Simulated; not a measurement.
# C monolayer: energy less the reference against strain, fitted and tested on a withheld row

System: C monolayer, 2 C in the cell. From the study “C monolayer: modes against uniaxial strain along a, the zigzag direction, with the width clamped”.

Method: DFT PBEsol, scalar-relativistic, plane waves, PAW; PAW set soft_1. Settings shared by all rows: cutoff 420 eV. The width is clamped, so the contraction across the strain that a free sheet shows is left out. The starting cell was built on a prototype and not taken from a measurement. The PAW files were made for PBE; the program adapts parts of them to the functional of the run, but their partial waves stay those of PBE, an approximation that was not tested in this session. Only the zone centre was solved, so an instability at another wavevector cannot show here.

Energies are extrapolated to zero smearing, and E0 is that at rest; the cell is clamped and the atoms are relaxed.

The table, with one value held back:

| strain (%) | energy less the reference (meV/atom) |
| --- | --- |
| -3 | 27.46 |
| -2 | 11.97 |
| -1 | 2.93 |
| 0 | 0.00 |
| 1 | ? |
| 2 | 11.13 |
| 3 | 24.61 |
| 4 | 43.00 |
| 5 | 66.04 |

**Question.** What energy less the reference should the row at strain = 1 % hold? Fit a suitable law to the other rows.

**Law.** Counted from rest, the energy starts with the square of the strain, and a cubic term holds the first anharmonic part. In symbols, E = c2 x² + c3 x³, x in %, with energy less the reference in meV/atom.

**Fit.** Least squares on 7 rows gives c2 = 2.8941 and c3 = -0.050883.

| strain (%) | computed | fit | computed − fit |
| --- | --- | --- | --- |
| -3 | 27.46 | 27.421 | 0.039 |
| -2 | 11.97 | 11.983 | -0.013 |
| -1 | 2.93 | 2.945 | -0.015 |
| 2 | 11.13 | 11.169 | -0.039 |
| 3 | 24.61 | 24.673 | -0.063 |
| 4 | 43.00 | 43.049 | -0.049 |
| 5 | 66.04 | 65.992 | 0.048 |

The cubic term is negative, so stretching costs less than compression of the same size.

**Prediction.** At strain = 1 % the law predicts 2.843 meV/atom. The computed value is 2.83 meV/atom, 0.013 below the prediction. The row lies between fitted rows, so this is an interpolation. The miss is smaller than the rms residual of the fit, 0.042.

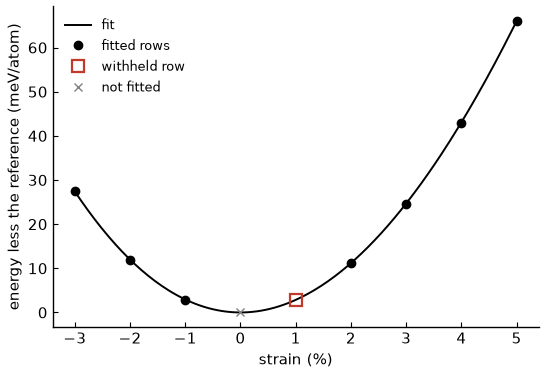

The rows, the fitted law and the withheld row.

Wall times in the study that this comes from, which may hold more runs than are used here (PBEsol, C, 2 atoms, cutoff 420 eV), all on 4 threads of Arm Neoverse V1, shared host:

| run | k-mesh | runs | wall time |
| --- | --- | --- | --- |
| cell relaxation | 21×21×1 | 1 | 5.5 s |
| cell relaxation | 24×24×1 | 1 | 5.1 s |
| DFPT phonons | 24×24×1 | 9 | 13 to 17 s each |
| relaxation of atoms | 24×24×1 | 8 | 12 to 17 s each |

[Hosts, paths, dates, database ids (printed as entryN), source tags and the programs' standing remarks are cut or masked in the printed files.]
